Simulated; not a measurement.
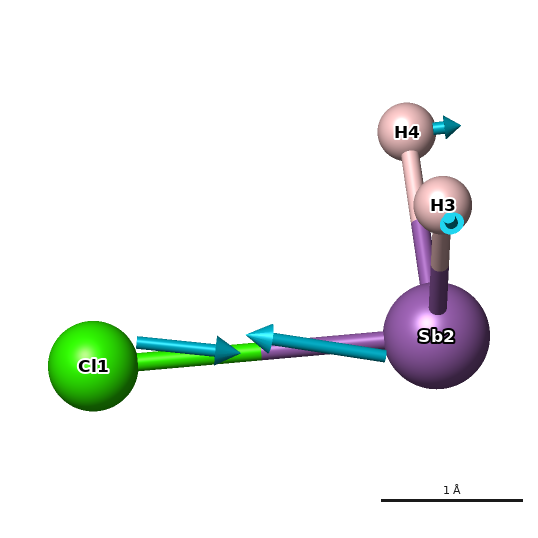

Arrows show the forces on the atoms, 1 Å of arrow for 1 eV/Å; forces under a tenth of the largest aren't drawn. Level of theory: PBE-D4/def2-TZVPP.

On which atom is the force largest, and how large is it?

Answer. On Sb2: 1.02 eV/Å.

Which bond do the forces act along most?

Answer. Cl1–Sb2, now 2.461 Å: the forces pull its atoms together, so a first step downhill shortens it.

List the force components in the frame of the picture (x right, y up, z towards the viewer), in eV/Å.

```tsv
atom	Fx	Fy	Fz
Cl1	0.75	−0.08	0.02
Sb2	−1.00	0.15	0.17
H3	0.05	−0.10	−0.18
H4	0.20	0.02	−0.01
```

Timing: the PBE-D4/def2-TZVPP run behind this (4 atoms in its input) took 0.7 s (wall time) on 4 threads (processor not recorded). The program was a development build.
